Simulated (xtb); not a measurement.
**C2H4FNOSi (SMILES C[SiH](F)N=C=O) at GFN1-xTB**

Aim: the energy change on altering one bond length of C2H4FNOSi at GFN1-xTB, from 2 runs. 

The results are computed with xtb 6.7.1.

22 further runs of the same task are left out: 22 set aside as unsound or not needed.

## (1) The molecule

C2H4FNOSi: 10 atoms, total charge 0, spin state singlet. As SMILES, `C[SiH](F)N=C=O`. The shape is that of a PBE0-D4/def2-TZVP optimisation. This is one conformer, not always the lowest.

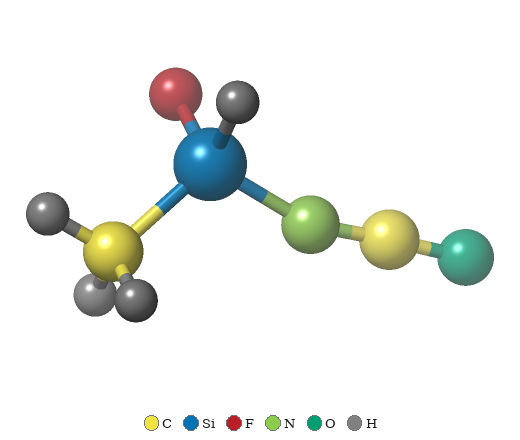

The structure, seen from a chosen angle (carbon yellow, silicon blue, fluorine red, nitrogen green, oxygen teal, hydrogen grey).

## (2) Energy and gradient at GFN1-xTB

xcontrol reads:

```
$chrg 0
$spin 0
$end
```

mol.coord reads:

```
$coord
     -2.492359785769     -1.382901578001      1.082813069411  c
      0.460715229184     -1.044073683856     -0.726977640144  si
      2.538847048435     -2.931910082357      0.371898101326  f
      1.591338369547      1.955110648538     -0.413094130843  n
      2.963468508638      3.742035671984     -0.563327357751  c
      4.240356451048      5.527070969305     -0.670852774242  o
     -2.176964495569     -0.959036008248      3.078363857015  h
     -3.223683795999     -3.307587635932      0.931823952053  h
     -3.928740613097     -0.085226648221      0.364150224215  h
      0.184626242376     -1.610235630794     -3.448939150054  h
$end
```

On the command line:

```console
$ xtb mol.coord --json --grad --input xcontrol --gfn1 --parallel 1 > xtb.out
```

The program printed:

```text
* xtb version 6.7.1
[...]
[WARNING] Please study the warnings concerning your input carefully
-1- prog_main_parseArguments: The use of '--gfn1' is discouraged, please use '--gfn 1' next time
########################################################################
[...]
          :  # basis functions                  38          :
[...]
          :  # electrons                        34          :
[...]
          :  Hamiltonian                  GFN1-xTB          :
[...]
          :  net charge                          0          :
          :  unpaired electrons                  0          :
[...]
   *** convergence criteria satisfied after 11 iterations ***
[...]
         ::                     SUMMARY                     ::
         :::::::::::::::::::::::::::::::::::::::::::::::::::::
         :: total energy             -21.411987866659 Eh    ::
         :: gradient norm              0.037664416932 Eh/a0 ::
         :: HOMO-LUMO gap              5.835022910271 eV    ::
         ::.................................................::
         :: SCC energy               -21.637408389253 Eh    ::
         :: -> electrostatic           0.063063126462 Eh    ::
         :: repulsion energy           0.228633384506 Eh    ::
         :: dispersion energy         -0.003212861911 Eh    ::
         :: halogen bond corr.         0.000000000000 Eh    ::
         :: add. restraining           0.000000000000 Eh    ::
         :: total charge               0.000000000000 e     ::
         :::::::::::::::::::::::::::::::::::::::::::::::::::::
[...]
        17        2.0000           -0.4505359             -12.2597 (HOMO)
        18                         -0.2361028              -6.4247 (LUMO)
[...]
     #   Z sym  total        # sym  WBO       # sym  WBO       # sym  WBO
 ---------------------------------------------------------------------------
     1   6      3.958 --     2      1.073     9      0.942     8      0.939
                             7      0.931
     2  14      4.687 --     3      1.265     4      1.114     1      1.073
                            10      0.929
     3   9      1.324 --     2      1.265
     4   7      3.410 --     5      1.957     2      1.114     6      0.299
     5   6      3.903 --     4      1.957     6      1.834
     6   8      2.203 --     5      1.834     4      0.299
     7   1      0.996 --     1      0.931
     8   1      0.997 --     1      0.939
     9   1      0.999 --     1      0.942
    10   1      0.994 --     2      0.929
 ---------------------------------------------------------------------------
[...]
          | TOTAL ENERGY              -21.411987866659 Eh   |
          | GRADIENT NORM               0.037664416932 Eh/α |
          | HOMO-LUMO GAP               5.835022910271 eV   |
           -------------------------------------------------
[...]
```

Standard error:

```text
normal termination of xtb
```

Wall time 0.034 s (1 thread of Arm Neoverse N1, shared host).

## (3) The distorted shape at the same level

xtb.inp reads:

```
$chrg 0
$spin 0
$end
```

coord reads:

```
$coord angs
    -1.2028050    -0.4262630     0.5969690  C
     0.3598950    -0.2469630    -0.3607310  Si
     1.4595950    -1.2459630     0.2207690  F
     0.9581950     1.3401370    -0.1946310  N
     1.6842950     2.2857370    -0.2741310  C
     2.3599950     3.2303370    -0.3310310  O
    -1.0359050    -0.2019630     1.6529690  H
    -1.7059000    -1.7503000     0.4931000  H
    -1.9629050     0.2604370     0.2166690  H
     0.2137950    -0.5465630    -1.8011310  H
$end
```

On the command line:

```console
$ xtb coord --gfn 1 --input xtb.inp --grad > coord.out
```

The program printed:

```text
* xtb version 6.7.1
[...]
          :  # basis functions                  38          :
[...]
          :  # electrons                        34          :
[...]
          :  Hamiltonian                  GFN1-xTB          :
[...]
          :  net charge                          0          :
          :  unpaired electrons                  0          :
[...]
   *** convergence criteria satisfied after 11 iterations ***
[...]
         ::                     SUMMARY                     ::
         :::::::::::::::::::::::::::::::::::::::::::::::::::::
         :: total energy             -21.377670503389 Eh    ::
         :: gradient norm              0.116328881573 Eh/a0 ::
         :: HOMO-LUMO gap              5.863046445745 eV    ::
         ::.................................................::
         :: SCC energy               -21.587842225782 Eh    ::
         :: -> electrostatic           0.062992599929 Eh    ::
         :: repulsion energy           0.213500122364 Eh    ::
         :: dispersion energy         -0.003328399971 Eh    ::
         :: halogen bond corr.         0.000000000000 Eh    ::
         :: add. restraining           0.000000000000 Eh    ::
         :: total charge              -0.000000000000 e     ::
         :::::::::::::::::::::::::::::::::::::::::::::::::::::
[...]
        17        2.0000           -0.4514041             -12.2833 (HOMO)
        18                         -0.2359411              -6.4203 (LUMO)
[...]
     #   Z sym  total        # sym  WBO       # sym  WBO       # sym  WBO
 ---------------------------------------------------------------------------
     1   6      3.954 --     2      1.084     9      0.948     7      0.938
                             8      0.912
     2  14      4.708 --     3      1.263     4      1.111     1      1.084
                            10      0.929
     3   9      1.323 --     2      1.263
     4   7      3.410 --     5      1.957     2      1.111     6      0.299
     5   6      3.901 --     4      1.957     6      1.834
     6   8      2.202 --     5      1.834     4      0.299
     7   1      1.001 --     1      0.938
     8   1      0.992 --     1      0.912
     9   1      1.003 --     1      0.948
    10   1      0.993 --     2      0.929
 ---------------------------------------------------------------------------
[...]
          | TOTAL ENERGY              -21.377670503389 Eh   |
          | GRADIENT NORM               0.116328881573 Eh/α |
          | HOMO-LUMO GAP               5.863046445745 eV   |
           -------------------------------------------------
[...]
```

Standard error:

```text
normal termination of xtb
```

Run time: 0.035 s. Hardware: 1 thread of Arm Neoverse N1, shared host.

## (4) What came out

Level: GFN1-xTB.

```
                                                         quantity         value
                                        first shape: total energy  -21.41199 Eh
                                       first shape: dipole moment        3.24 D
                                         first shape: HOMO energy     -12.26 eV
                                         first shape: LUMO energy      -6.42 eV
                                       first shape: HOMO–LUMO gap       5.84 eV
                                   first shape: dispersion energy  -8.44 kJ/mol
                            first shape: largest force on an atom    1.473 eV/Å
                                    distorted shape: total energy  -21.37767 Eh
                                   distorted shape: dipole moment        3.11 D
                                     distorted shape: HOMO energy     -12.28 eV
                                     distorted shape: LUMO energy      -6.42 eV
                                   distorted shape: HOMO–LUMO gap       5.86 eV
                               distorted shape: dispersion energy  -8.74 kJ/mol
                        distorted shape: largest force on an atom    4.325 eV/Å
energy change with the C1–H8 bond stretched from 1.092 to 1.420 Å      0.934 eV
```

**Reading.** With the C1–H8 bond stretched from 1.092 to 1.420 Å the energy rises by 0.93 eV (21.5 kcal/mol). The first shape isn't relaxed at this level, so the change isn't measured from a minimum. The largest force (first shape) is 1.47 eV/Å: the shape isn't a stationary point for this species at this level. Mulliken charges (first shape) run from -0.42 on O6 to +0.57 on C5. Mulliken charges (distorted shape) run from -0.42 on O6 to +0.57 on C5.
